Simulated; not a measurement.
# Geometry relaxation of SnGePbC (part 1 of 6)

SnGePbC (P1, 16 atoms in the cell), computed with DFT r2SCAN, scalar-relativistic, plane waves, PAW, no spin polarisation.

The structure was built on a prototype by a generator; it need not be a known phase. The run did not end well. It belongs to a series of runs on one base structure; here: elements placed on the diamond lattice with like neighbours. Figures and captions count atoms from 1; the log counts them from 0 in places.

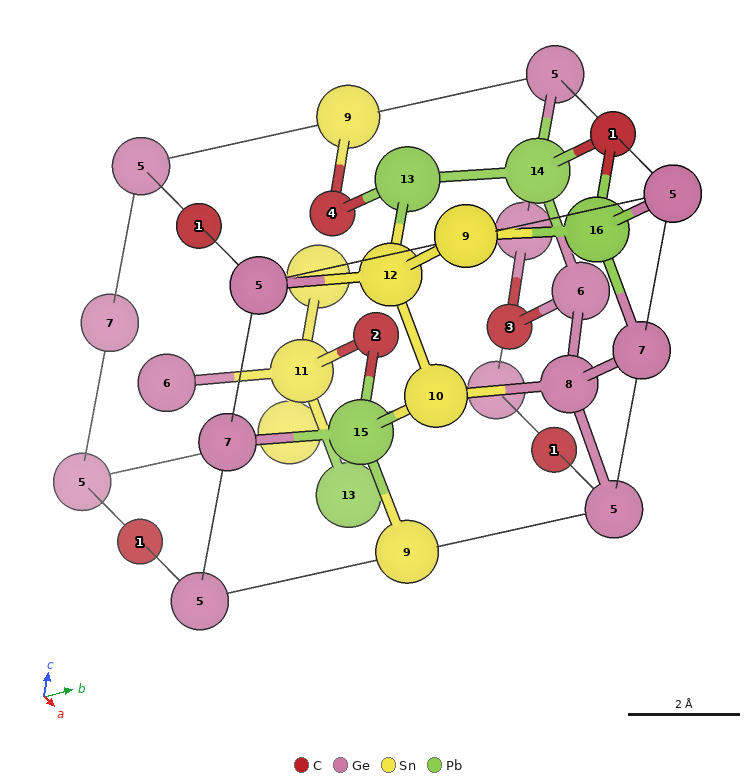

**Figure 1.** The starting structure (ball-and-stick view of the cell of the calculation, set on other vectors, seen slightly off an axis; atoms are numbered from 1 in the order of the input). An atom can appear more than once, as a periodic image.

**The input**
```yaml
crystal:
  lattice:
    - [-5.77627398, 5.77627398, 0.0]
    - [-5.77627398, 0.0, 5.77627398]
    - [0.0, 5.77627398, 5.77627398]
  atoms:
    - { symbol: C, position: [0.9994160941, 0.4957075149, 0.9979798029] }
    - { symbol: C, position: [0.5005754955, 0.5001244223, 0.5027770085] }
    - { symbol: C, position: [0.8754420632, 0.3745384505, 0.3742259048] }
    - { symbol: C, position: [0.377661815, 0.3743898328, 0.8763197072] }
    - { symbol: Ge, position: [0.0034007543, 0.9987956196, 0.9953614828] }
    - { symbol: Ge, position: [0.9942570492, 0.0049899343, 0.4999761284] }
    - { symbol: Ge, position: [0.9993311616, 0.5014083815, 0.499283968] }
    - { symbol: Ge, position: [0.8786648482, 0.8724034662, 0.3785692272] }
    - { symbol: Sn, position: [0.5046586476, 0.4961330127, 0.0036302184] }
    - { symbol: Sn, position: [0.5020279717, 0.9951819875, 0.5006581124] }
    - { symbol: Sn, position: [0.3735685131, 0.8729971193, 0.3795212485] }
    - { symbol: Sn, position: [0.3759025459, 0.8775846281, 0.8726913411] }
    - { symbol: Pb, position: [0.5051743076, 0.9974825854, 0.9964337055] }
    - { symbol: Pb, position: [0.8719497686, 0.8789571785, 0.8703097278] }
    - { symbol: Pb, position: [0.3742004577, 0.3740450462, 0.3754842552] }
    - { symbol: Pb, position: [0.8724070948, 0.3768136918, 0.8726492079] }
  symmetry: { detect: false }
basis:
  ecutwfc: 500
kpoints:
  mp_grid: { grid: [2, 2, 2], shift: [0.5, 0.5, 0.5] }
hamiltonian:
  xc: r2scan
scf:
  occupations: { method: gaussian, width: 0.1 }
  lower_state_search: "off"
output:
  forces: true
  stress: true
  eigenvalues: true
relax:
  adjacent_minimum: "off"
  f_tol: 0.04
  max_steps: 50
  cell: { stress_tol: 0.3 }
```

Machine: 4 threads of Intel Xeon (Granite Rapids), 192 GiB of memory available, shared host.

Run as:
```bash
dft run input.yaml --threads 4 --pin off --max-ram 9216MiB --backend cpu --events-out ev --progress --plain --runs-dir out
```

**The program's output**
```
Engine: dft, x86_64-unknown-linux-gnu
Pseudopotentials: kind: paw
Pseudopotential: C, paw, valence charge 4, recommended cutoff 500 eV (meta_gga), C.paw
Pseudopotential: Ge, paw, valence charge 14, recommended cutoff 500 eV (meta_gga), Ge.paw
Pseudopotential: Sn, paw, valence charge 14, recommended cutoff 500 eV (meta_gga), Sn.paw
Pseudopotential: Pb, paw, valence charge 14, recommended cutoff 500 eV (meta_gga), Pb.paw
Functional definition: r2SCAN
  parameter k0 = 0.174
  parameter k1 = 0.065
  parameter a1 = 4.9479
  exchange = r2scan_x(k0 = k0, k1 = k1, a1 = a1)
  correlation = r2scan_c
Crystal: 16 atoms, lattice volume = 385.455 Å³
Basis set: ecut = 500 eV, 9841 PW (Γ), exchange–correlation on 240×240×240 points (64 copies of the dense FFT grid, shifted against one another)
Bands: 111, of which v1, the nominal top of the filled ones, is band 92 counted from 1 (91 counted from 0)
Symmetry: 1 space group operations
k-points: 4 of 8 (time reversal used)
Non-local potential: C, projectors of the file, l = 0: 2, l = 1: 2, l = 2: 1
Non-local potential: Ge, projectors of the file, l = 0: 2, l = 1: 2, l = 2: 3, l = 3: 1
Non-local potential: Sn, projectors of the file, l = 0: 2, l = 1: 2, l = 2: 2, l = 3: 2
Non-local potential: Pb, projectors of the file, l = 0: 2, l = 1: 2, l = 2: 2, l = 3: 2
PAW form: soft (Blöchl's): semilocal exchange-correlation on the pseudo side does not see the compensation charge
PAW frozen core: C, regenerated for the run's functional (the file was generated under x = pbe(κ = 0.804, μ = 0.2195149727645171), c = pbe(β = 0.06672455060314922))
PAW frozen core: Ge, regenerated for the run's functional (the file was generated under x = pbe(κ = 0.804, μ = 0.2195149727645171), c = pbe(β = 0.06672455060314922))
PAW frozen core: Sn, regenerated for the run's functional (the file was generated under x = pbe(κ = 0.804, μ = 0.2195149727645171), c = pbe(β = 0.06672455060314922))
PAW frozen core: Pb, regenerated for the run's functional (the file was generated under x = pbe(κ = 0.804, μ = 0.2195149727645171), c = pbe(β = 0.06672455060314922))
PAW one-centre angular grid: C, 302 points (default); XC on 239 of its mesh's 2573 points in the sphere
PAW one-centre angular grid: Ge, 590 points (default); XC on 160 Gauss nodes
PAW one-centre angular grid: Sn, 590 points (default); XC on 249 of its mesh's 2787 points in the sphere
PAW one-centre angular grid: Pb, 590 points (default); XC on 160 Gauss nodes
Initial density: superposition of atomic densities (neutral atoms: chi_scale 0, normalization atom), corrected by the library's trained network
Initial wavefunctions: pseudopotential atomic-orbital guess
Functional: x = r2scan, c = r2scan; τ floored in thin density (d = 2e-4 eV/Å³)
SCF iter   1: F=-90027.647184 eV  HF=-90027.820774 eV  |F-HF|=1.74e-1  |Δ(HF+E_count)|=         —  Δρ=9.21e-3  dr2=4.07e-1  dr2_τ=1.40e-1  ethr=1.77e-3  ⟨swp⟩=10.0  Hψ=2287  notcnv=0  defer=5
preconditioner: auto → LDOS  [insulator: Δε(μ)=0.135 eV  Ē_g=19.227 eV  σ=0.100 eV  W_gap=0.66  n_scr=88 (ndim 8)  ℏωp=25.7 eV  f_vac=0.055  D(μ)=3.57/eV (n_scr^D=14)  ε∞_Penn≈2.8  β→1.0]
SCF iter   2: F=-90027.791762 eV  HF=-90027.960993 eV  |F-HF|=1.69e-1  |Δ(HF+E_count)|=   1.40e-1  Δρ=5.20e-3  dr2=1.59e-1  dr2_τ=1.48e-2  ethr=2.21e-4  ⟨swp⟩=3.0  Hψ=927  notcnv=0  defer=51
SCF iter   3: F=-90027.904635 eV  HF=-90027.911168 eV  |F-HF|=6.53e-3  |Δ(HF+E_count)|=   4.98e-2  Δρ=1.14e-3  dr2=6.51e-3  dr2_τ=4.32e-4  ethr=8.62e-5  ⟨swp⟩=2.2  Hψ=803  notcnv=0  defer=51
SCF iter   4: F=-90027.909149 eV  HF=-90027.909645 eV  |F-HF|=4.96e-4  |Δ(HF+E_count)|=   1.52e-3  Δρ=3.12e-4  dr2=6.36e-4  dr2_τ=3.37e-5  ethr=3.54e-6  ⟨swp⟩=3.0  Hψ=837  notcnv=0  defer=51
SCF iter   5: F=-90027.909526 eV  HF=-90027.909552 eV  |F-HF|=2.63e-5  |Δ(HF+E_count)|=   9.31e-5  Δρ=7.34e-5  dr2=3.71e-5  dr2_τ=1.53e-6  ethr=3.46e-7  ⟨swp⟩=2.5  Hψ=754  notcnv=0  defer=51
SCF iter   6: F=-90027.909219 eV  HF=-90027.909220 eV  |F-HF|=1.70e-6  |Δ(HF+E_count)|=   3.32e-4  Δρ=2.70e-5  dr2=3.51e-6  dr2_τ=1.54e-7  ethr=2.02e-8  ⟨swp⟩=2.8  Hψ=824  notcnv=0  defer=51
SCF iter   7: F=-90027.909221 eV  HF=-90027.909220 eV  |F-HF|=6.94e-8  |Δ(HF+E_count)|=   1.30e-7  Δρ=8.71e-6  dr2=2.17e-7  dr2_τ=1.54e-8  ethr=1.91e-9  ⟨swp⟩=2.0  Hψ=755  notcnv=0  defer=51
SCF iter   8: F=-90027.909221 eV  HF=-90027.909221 eV  |F-HF|=2.19e-8  |Δ(HF+E_count)|=   1.50e-7  Δρ=2.67e-6  dr2=4.35e-8  dr2_τ=1.90e-9  ethr=5.43e-11  ⟨swp⟩=15.5  Hψ=2200  notcnv=0
SCF 1 converged in 8 iterations: F = -90027.909221 eV  dr2 = 4.35e-8
  greatest PAW one-centre occupation: 0.998 electrons in one spin orbital (limit 2), on the Ge atom at site 6 (counted from 0), in its partial waves of l = 2
relax step   1: F+E_penalty+E_count = -90027.90922060 eV  Δ(F+E_penalty+E_count) = +0.000e0 eV  max|allowed force component| = 4.729e0 eV/Å  Δτ_max = 0.0000 Å  P = +10.571 GPa  Ω = 385.455 Å³  (8 SCF iters, dr2 threshold 1.00e-7 eV, accepted)
Crystal: 16 atoms, lattice volume = 404.389 Å³
Basis set: ecut = 500 eV, 10249 PW (Γ), exchange–correlation on 240×240×240 points (64 copies of the dense FFT grid, shifted against one another)
Initial density: handed on by an earlier stage of this run
Initial wavefunctions: those handed on with the density
iter 1 solved again at ethr=3.59e-4 eV; its pass at ethr=3.10e-3 eV (dr2=6.61e-1 eV) is discarded
SCF iter   1: F=-90033.111334 eV  HF=-90030.232267 eV  |F-HF|=2.88e0  |Δ(HF+E_count)|=         —  Δρ=1.30e-2  dr2=6.60e-1  dr2_τ=4.54e0  ethr=3.59e-4  ⟨swp⟩=2.2  Hψ=2398  notcnv=0
preconditioner: auto → LDOS  [insulator: Δε(μ)=0.228 eV  Ē_g=18.772 eV  σ=0.100 eV  W_gap=0.89  n_scr=94 (ndim 8)  ℏωp=25.0 eV  f_vac=0.063  D(μ)=2.65/eV (n_scr^D=14)  ε∞_Penn≈2.8  β→1.0]
SCF iter   2: F=-90033.372013 eV  HF=-90033.910815 eV  |F-HF|=5.39e-1  |Δ(HF+E_count)|=    3.68e0  Δρ=9.40e-3  dr2=6.56e-1  dr2_τ=2.01e-2  ethr=3.59e-4  ⟨swp⟩=7.2  Hψ=1054  notcnv=0
SCF iter   3: F=-90033.694394 eV  HF=-90033.699573 eV  |F-HF|=5.18e-3  |Δ(HF+E_count)|=   2.11e-1  Δρ=2.53e-3  dr2=2.35e-2  dr2_τ=6.19e-4  ethr=3.56e-4  ⟨swp⟩=2.2  Hψ=850  notcnv=0  defer=49
SCF iter   4: F=-90033.696958 eV  HF=-90033.702417 eV  |F-HF|=5.46e-3  |Δ(HF+E_count)|=   2.84e-3  Δρ=8.63e-4  dr2=6.70e-3  dr2_τ=1.59e-4  ethr=1.28e-5  ⟨swp⟩=2.5  Hψ=682  notcnv=0  defer=49
SCF iter   5: F=-90033.699993 eV  HF=-90033.701036 eV  |F-HF|=1.04e-3  |Δ(HF+E_count)|=   1.38e-3  Δρ=3.41e-4  dr2=1.28e-3  dr2_τ=2.68e-5  ethr=3.64e-6  ⟨swp⟩=2.0  Hψ=700  notcnv=0  defer=49
SCF iter   6: F=-90033.700392 eV  HF=-90033.700421 eV  |F-HF|=2.87e-5  |Δ(HF+E_count)|=   6.15e-4  Δρ=9.77e-5  dr2=5.60e-5  dr2_τ=1.99e-6  ethr=6.95e-7  ⟨swp⟩=2.0  Hψ=693  notcnv=0  defer=49
SCF iter   7: F=-90033.700420 eV  HF=-90033.700423 eV  |F-HF|=2.86e-6  |Δ(HF+E_count)|=   1.56e-6  Δρ=2.91e-5  dr2=5.44e-6  dr2_τ=2.63e-7  ethr=3.05e-8  ⟨swp⟩=2.2  Hψ=715  notcnv=0  defer=49
SCF iter   8: F=-90033.700423 eV  HF=-90033.700423 eV  |F-HF|=1.70e-7  |Δ(HF+E_count)|=   2.89e-8  Δρ=8.83e-6  dr2=4.55e-7  dr2_τ=1.88e-8  ethr=8.70e-10  ⟨swp⟩=14.2  Hψ=2554  notcnv=0
SCF 2 converged in 8 iterations: F = -90033.700423 eV  dr2 = 4.55e-7
[... from here on the iterations of each SCF are left out, up to the last one ...]
relax step   2: F+E_penalty+E_count = -90033.70042263 eV  Δ(F+E_penalty+E_count) = -5.791e0 eV  max|allowed force component| = 1.928e0 eV/Å  Δτ_max = 0.1949 Å  P = +2.293 GPa  Ω = 404.389 Å³  energy of the carried Pulay correction = -1.949e-3 eV  (8 SCF iters, dr2 threshold 1.60e-6 eV, accepted)
[... from here on the SCF iterations and repeated set-up lines of each step are left out, up to the last step ...]
SCF 3 converged in 8 iterations: F = -90035.986288 eV  dr2 = 4.28e-7
relax step   3: F+E_penalty+E_count = -90035.98628752 eV  Δ(F+E_penalty+E_count) = -2.286e0 eV  max|allowed force component| = 1.305e0 eV/Å  Δτ_max = 0.1840 Å  P = -0.668 GPa  Ω = 411.626 Å³  energy of the carried Pulay correction = -2.669e-3 eV  (8 SCF iters, dr2 threshold 1.60e-6 eV, accepted)
SCF 4 converged in 9 iterations: F = -90037.707338 eV  dr2 = 8.37e-7
relax step   4: F+E_penalty+E_count = -90037.70733753 eV  Δ(F+E_penalty+E_count) = -1.721e0 eV  max|allowed force component| = 1.850e0 eV/Å  Δτ_max = 0.1901 Å  P = -0.980 GPa  Ω = 406.919 Å³  energy of the carried Pulay correction = -2.202e-3 eV  (9 SCF iters, dr2 threshold 1.60e-6 eV, accepted)
SCF 5 converged in 8 iterations: F = -90039.519668 eV  dr2 = 8.67e-7
relax step   5: F+E_penalty+E_count = -90039.51966810 eV  Δ(F+E_penalty+E_count) = -1.812e0 eV  max|allowed force component| = 2.832e0 eV/Å  Δτ_max = 0.1950 Å  P = -0.693 GPa  Ω = 401.913 Å³  energy of the carried Pulay correction = -1.699e-3 eV  (8 SCF iters, dr2 threshold 1.60e-6 eV, accepted)
SCF 6 converged in 8 iterations: F = -90041.823505 eV  dr2 = 4.57e-7
relax step   6: F+E_penalty+E_count = -90041.82350473 eV  Δ(F+E_penalty+E_count) = -2.304e0 eV  max|allowed force component| = 3.026e0 eV/Å  Δτ_max = 0.1923 Å  P = +0.816 GPa  Ω = 397.530 Å³  energy of the carried Pulay correction = -1.254e-3 eV  (8 SCF iters, dr2 threshold 1.60e-6 eV, accepted)
SCF 7 converged in 9 iterations: F = -90042.340957 eV  dr2 = 7.08e-7
relax step   7: F+E_penalty+E_count = -90042.34095679 eV  Δ(F+E_penalty+E_count) = -5.175e-1 eV  max|allowed force component| = 1.157e1 eV/Å  Δτ_max = 0.1920 Å  P = +6.590 GPa  Ω = 395.767 Å³  energy of the carried Pulay correction = -1.073e-3 eV  (9 SCF iters, dr2 threshold 1.60e-6 eV, accepted)
SCF 8 converged in 9 iterations: F = -90044.367259 eV  dr2 = 3.89e-7
relax step   8: F+E_penalty+E_count = -90044.36725937 eV  Δ(F+E_penalty+E_count) = -2.026e0 eV  max|allowed force component| = 2.180e0 eV/Å  Δτ_max = 0.2000 Å  P = +2.495 GPa  Ω = 411.252 Å³  energy of the carried Pulay correction = -2.632e-3 eV  (9 SCF iters, dr2 threshold 1.60e-6 eV, accepted)
SCF 9 converged in 9 iterations: F = -90044.220335 eV  dr2 = 7.57e-7
relax step   9: F+E_penalty+E_count = -90044.22033541 eV  Δ(F+E_penalty+E_count) = +1.469e-1 eV  max|allowed force component| = 6.757e0 eV/Å  Δτ_max = 0.1949 Å  P = +1.285 GPa  Ω = 425.824 Å³  energy of the carried Pulay correction = -4.045e-3 eV  (9 SCF iters, dr2 threshold 1.60e-6 eV, rejected (line search))
SCF 10 converged in 11 iterations: F = -90044.646534 eV  dr2 = 5.49e-9
relax step  10: F+E_penalty+E_count = -90044.64653431 eV  Δ(F+E_penalty+E_count) = -2.793e-1 eV  max|allowed force component| = 1.205e0 eV/Å  Δτ_max = 0.0928 Å  P = +0.733 GPa  Ω = 419.858 Å³  energy of the carried Pulay correction = -3.473e-3 eV  (11 SCF iters, accepted)
SCF 11 converged in 8 iterations: F = -90044.852019 eV  dr2 = 6.98e-7
relax step  11: F+E_penalty+E_count = -90044.85201917 eV  Δ(F+E_penalty+E_count) = -2.055e-1 eV  max|allowed force component| = 1.134e0 eV/Å  Δτ_max = 0.1000 Å  P = +0.358 GPa  Ω = 426.201 Å³  energy of the carried Pulay correction = -4.081e-3 eV  (8 SCF iters, dr2 threshold 1.60e-6 eV, accepted)
SCF 12 converged in 9 iterations: F = -90045.076416 eV  dr2 = 1.98e-7
relax step  12: F+E_penalty+E_count = -90045.07641610 eV  Δ(F+E_penalty+E_count) = -2.244e-1 eV  max|allowed force component| = 8.500e-1 eV/Å  Δτ_max = 0.1500 Å  P = -0.063 GPa  Ω = 430.735 Å³  energy of the carried Pulay correction = -4.510e-3 eV  (9 SCF iters, dr2 threshold 1.60e-6 eV, accepted)
SCF 13 converged in 9 iterations: F = -90045.302105 eV  dr2 = 4.57e-7
relax step  13: F+E_penalty+E_count = -90045.30210534 eV  Δ(F+E_penalty+E_count) = -2.257e-1 eV  max|allowed force component| = 3.878e-1 eV/Å  Δτ_max = 0.1910 Å  P = -0.456 GPa  Ω = 433.329 Å³  energy of the carried Pulay correction = -4.754e-3 eV  (9 SCF iters, dr2 threshold 1.60e-6 eV, accepted)
SCF 14 converged in 9 iterations: F = -90045.426192 eV  dr2 = 2.14e-7
relax step  14: F+E_penalty+E_count = -90045.42619225 eV  Δ(F+E_penalty+E_count) = -1.241e-1 eV  max|allowed force component| = 2.556e-1 eV/Å  Δτ_max = 0.2000 Å  P = -0.249 GPa  Ω = 429.492 Å³  energy of the carried Pulay correction = -4.393e-3 eV  (9 SCF iters, dr2 threshold 1.60e-6 eV, accepted)
SCF 15 converged in 8 iterations: F = -90045.469372 eV  dr2 = 9.97e-7
relax step  15: F+E_penalty+E_count = -90045.46937160 eV  Δ(F+E_penalty+E_count) = -4.318e-2 eV  max|allowed force component| = 3.708e-1 eV/Å  Δτ_max = 0.1342 Å  P = +0.184 GPa  Ω = 425.176 Å³  energy of the carried Pulay correction = -3.984e-3 eV  (8 SCF iters, dr2 threshold 1.60e-6 eV, accepted)
SCF 16 converged in 8 iterations: F = -90045.537091 eV  dr2 = 1.11e-6
relax step  16: F+E_penalty+E_count = -90045.53709120 eV  Δ(F+E_penalty+E_count) = -6.772e-2 eV  max|allowed force component| = 1.323e-1 eV/Å  Δτ_max = 0.2000 Å  P = -0.148 GPa  Ω = 424.770 Å³  energy of the carried Pulay correction = -3.945e-3 eV  (8 SCF iters, dr2 threshold 1.60e-6 eV, accepted)
SCF 17 converged in 9 iterations: F = -90045.523001 eV  dr2 = 1.94e-7
relax step  17: F+E_penalty+E_count = -90045.52300065 eV  Δ(F+E_penalty+E_count) = +1.409e-2 eV  max|allowed force component| = 4.828e-1 eV/Å  Δτ_max = 0.1954 Å  P = +0.182 GPa  Ω = 419.823 Å³  energy of the carried Pulay correction = -3.470e-3 eV  (9 SCF iters, dr2 threshold 1.09e-6 eV, rejected (line search))
SCF 18 converged in 11 iterations: F = -90045.585785 eV  dr2 = 8.13e-10
relax step  18: F+E_penalty+E_count = -90045.58578546 eV  Δ(F+E_penalty+E_count) = -4.869e-2 eV  max|allowed force component| = 2.285e-1 eV/Å  Δτ_max = 0.0955 Å  P = -0.074 GPa  Ω = 422.936 Å³  energy of the carried Pulay correction = -3.769e-3 eV  (11 SCF iters, accepted)
SCF 19 converged in 8 iterations: F = -90045.630009 eV  dr2 = 2.43e-7
relax step  19: F+E_penalty+E_count = -90045.63000854 eV  Δ(F+E_penalty+E_count) = -4.422e-2 eV  max|allowed force component| = 3.692e-1 eV/Å  Δτ_max = 0.0976 Å  P = -0.057 GPa  Ω = 421.812 Å³  energy of the carried Pulay correction = -3.661e-3 eV  (8 SCF iters, dr2 threshold 1.60e-6 eV, accepted)
SCF 20 converged in 8 iterations: F = -90045.671182 eV  dr2 = 6.66e-7
relax step  20: F+E_penalty+E_count = -90045.67118221 eV  Δ(F+E_penalty+E_count) = -4.117e-2 eV  max|allowed force component| = 5.428e-1 eV/Å  Δτ_max = 0.1471 Å  P = -0.061 GPa  Ω = 420.779 Å³  energy of the carried Pulay correction = -3.562e-3 eV  (8 SCF iters, dr2 threshold 1.60e-6 eV, accepted)
SCF 21 converged in 8 iterations: F = -90045.692445 eV  dr2 = 1.26e-6
relax step  21: F+E_penalty+E_count = -90045.69244497 eV  Δ(F+E_penalty+E_count) = -2.126e-2 eV  max|allowed force component| = 5.564e-1 eV/Å  Δτ_max = 0.1095 Å  P = +0.014 GPa  Ω = 421.290 Å³  energy of the carried Pulay correction = -3.611e-3 eV  (8 SCF iters, dr2 threshold 1.60e-6 eV, accepted)
SCF 22 converged in 8 iterations: F = -90045.724878 eV  dr2 = 9.19e-7
relax step  22: F+E_penalty+E_count = -90045.72487756 eV  Δ(F+E_penalty+E_count) = -3.243e-2 eV  max|allowed force component| = 4.299e-1 eV/Å  Δτ_max = 0.0598 Å  P = -0.053 GPa  Ω = 421.454 Å³  energy of the carried Pulay correction = -3.627e-3 eV  (8 SCF iters, dr2 threshold 1.60e-6 eV, accepted)
SCF 23 converged in 9 iterations: F = -90045.752969 eV  dr2 = 6.80e-7
relax step  23: F+E_penalty+E_count = -90045.75296904 eV  Δ(F+E_penalty+E_count) = -2.809e-2 eV  max|allowed force component| = 2.622e-1 eV/Å  Δτ_max = 0.1921 Å  P = +0.121 GPa  Ω = 419.261 Å³  energy of the carried Pulay correction = -3.415e-3 eV  (9 SCF iters, dr2 threshold 1.60e-6 eV, accepted)
SCF 24 converged in 8 iterations: F = -90045.785876 eV  dr2 = 5.32e-7
relax step  24: F+E_penalty+E_count = -90045.78587627 eV  Δ(F+E_penalty+E_count) = -3.291e-2 eV  max|allowed force component| = 1.814e-1 eV/Å  Δτ_max = 0.0561 Å  P = +0.082 GPa  Ω = 419.100 Å³  energy of the carried Pulay correction = -3.400e-3 eV  (8 SCF iters, dr2 threshold 1.60e-6 eV, accepted)
SCF 25 converged in 9 iterations: F = -90045.854205 eV  dr2 = 3.88e-7
relax step  25: F+E_penalty+E_count = -90045.85420516 eV  Δ(F+E_penalty+E_count) = -6.833e-2 eV  max|allowed force component| = 2.019e-1 eV/Å  Δτ_max = 0.2000 Å  P = +0.036 GPa  Ω = 420.147 Å³  energy of the carried Pulay correction = -3.501e-3 eV  (9 SCF iters, dr2 threshold 1.60e-6 eV, accepted)
SCF 26 converged in 9 iterations: F = -90045.909505 eV  dr2 = 2.38e-7
relax step  26: F+E_penalty+E_count = -90045.90950471 eV  Δ(F+E_penalty+E_count) = -5.530e-2 eV  max|allowed force component| = 7.173e-1 eV/Å  Δτ_max = 0.1952 Å  P = -0.101 GPa  Ω = 421.103 Å³  energy of the carried Pulay correction = -3.593e-3 eV  (9 SCF iters, dr2 threshold 1.60e-6 eV, accepted)
SCF 27 converged in 9 iterations: F = -90045.931430 eV  dr2 = 1.25e-7
relax step  27: F+E_penalty+E_count = -90045.93142951 eV  Δ(F+E_penalty+E_count) = -2.192e-2 eV  max|allowed force component| = 1.094e0 eV/Å  Δτ_max = 0.1957 Å  P = -0.311 GPa  Ω = 422.224 Å³  energy of the carried Pulay correction = -3.701e-3 eV  (9 SCF iters, dr2 threshold 1.60e-6 eV, accepted)
SCF 28 converged in 8 iterations: F = -90046.007432 eV  dr2 = 1.53e-6
relax step  28: F+E_penalty+E_count = -90046.00743161 eV  Δ(F+E_penalty+E_count) = -7.600e-2 eV  max|allowed force component| = 2.991e-1 eV/Å  Δτ_max = 0.2000 Å  P = +0.171 GPa  Ω = 419.112 Å³  energy of the carried Pulay correction = -3.401e-3 eV  (8 SCF iters, dr2 threshold 1.60e-6 eV, accepted)
SCF 29 converged in 8 iterations: F = -90046.038312 eV  dr2 = 4.96e-7
relax step  29: F+E_penalty+E_count = -90046.03831165 eV  Δ(F+E_penalty+E_count) = -3.088e-2 eV  max|allowed force component| = 3.604e-1 eV/Å  Δτ_max = 0.1601 Å  P = -0.253 GPa  Ω = 419.928 Å³  energy of the carried Pulay correction = -3.480e-3 eV  (8 SCF iters, dr2 threshold 1.60e-6 eV, accepted)
SCF 30 converged in 7 iterations: F = -90046.049566 eV  dr2 = 1.21e-6
```

Timing: the r2SCAN cell relaxation behind this (16 atoms in its input) lasted 9.5 min of wall time on 4 threads of Intel Xeon 6975P-C (Granite Rapids). The machine was shared, and the program was a development build.
